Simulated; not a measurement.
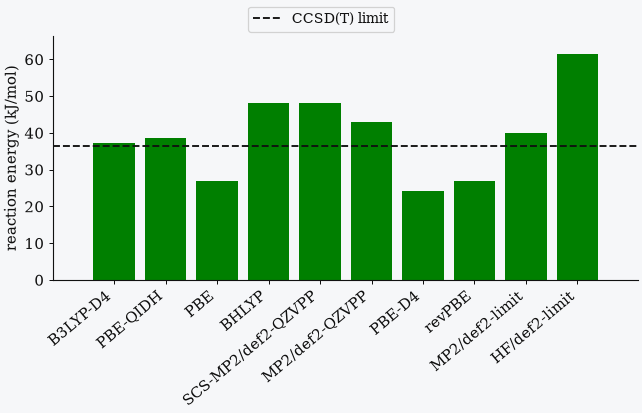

Electronic reaction energy of CH₅FGeO ([CH3][GeH]([OH])[F]) + SiH₄ ([SiH4]) → CH₇FGeSi ([CH3][GeH]([F])[SiH3]) + H₂O (O) (SMILES in brackets) at several levels (functionals in def2-TZVPP unless a basis is named), isolated molecules at PBE0-D4 triple-zeta geometries, minima by their frequencies, no zero-point or thermal terms. The line is frozen-core CCSD(T) at the basis limit (MP2 extrapolated from triple and quadruple zeta, plus CCSD(T) less MP2 in a smaller set). PBE-QIDH holds a correlation term that converges slowly with the basis, so part of the distance to the limit is basis error. No dispersion term is added to PBE-QIDH, PBE, BHLYP and revPBE. The distance of SCS-MP2/def2-QZVPP and MP2/def2-QZVPP to the limit includes basis error. The limit lies 6.7 kJ/mol from CCSD(T)/def2-TZVPP, so the line itself is uncertain by a part of that.

> What range do the values span, the line included?

From 24.2 kJ/mol (PBE-D4) to 61.4 kJ/mol (HF/def2-limit).

> What do zero-point energy and temperature add?

Zero-point change 3.3 kJ/mol; at 298.15 K and 1 bar the CCSD(T) limit plus thermal terms gives an enthalpy of reaction of 42.6 and a free energy of 37.6 kJ/mol (harmonic PBE0-D4 modes, ideal gas).

Known limits of this run: no scalar relativity up to krypton; outer-core shells are correlated without core-valence functions, which makes the correlated values less sure.
